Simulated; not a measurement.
CH$_{3}$F$_{3}$Hf (SMILES [CH3][Hf]([F])([F])[F])

Input file:

```
crystal:
  periodic: [false, false, false]
  atoms:
    - symbol: C
      position_ang: [-0.119365, -0.640916, 0.928775]
    - symbol: F
      position_ang: [-1.448429, 1.697513, -0.921433]
    - symbol: F
      position_ang: [0.218022, -0.637297, -2.318285]
    - symbol: F
      position_ang: [1.722947, 1.584194, -0.592263]
    - symbol: Hf
      position_ang: [0.111510, 0.598687, -0.867520]
    - symbol: H
      position_ang: [-0.191409, -0.019026, 1.838600]
    - symbol: H
      position_ang: [0.739233, -1.323438, 1.057978]
    - symbol: H
      position_ang: [-1.032508, -1.259717, 0.874147]
basis:
  gaussian:
    orbitals: def2-TZVPD
magnetization:
  spin_polarized: false
hamiltonian:
  xc: pbe0
output: {forces: true, orbitals: {seedname: orbitals}}
```

Run with:

```sh
dft run input.yaml --threads 2 --pin off --max-ram 5220MiB --events-out events.jsonl --progress --plain --runs-dir runs
```

Geometry: PBE0-D4/def2-SVP; core potentials replace the inner electrons of Hf.

Level of theory: isolated molecule in a Gaussian basis; Kohn-Sham density functional theory, functional PBE0.

> What will maps of the electron density and electron localisation function show?

Hf–F (1.91 Å): ρ at the midpoint is about 0.91 e/Å³; the ELF peaks at about 0.85 in the valence shell of F, 0.5 Å from its nucleus, and drops to about 0.20 between the two atoms.
C–Hf (2.19 Å): ρ is about 0.73 e/Å³ halfway; the ELF peaks at about 0.95 in the valence shell of C, 0.7 Å from its nucleus, and is about 0.50 at the midpoint.
C–H (1.10 Å): ρ at the midpoint is about 1.9 e/Å³; the ELF climbs to about 1 towards the hydrogen, as it does in any bond to H: an ordinary covalent bond to hydrogen.

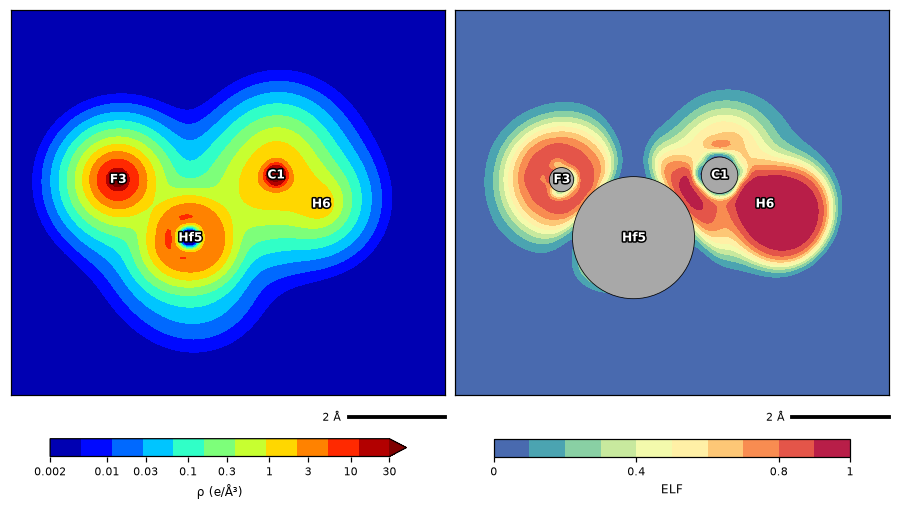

Computed electron density and electron localisation function on the plane of atoms C1, Hf5 and F3, in this order. Grey discs cover the atomic cores in the ELF map. 

Run time: the run behind this (8 atoms in its input) needed 8.1 s of wall time on 2 threads of Arm Neoverse V1. The host was shared, so the time is rough. The program was a development build.
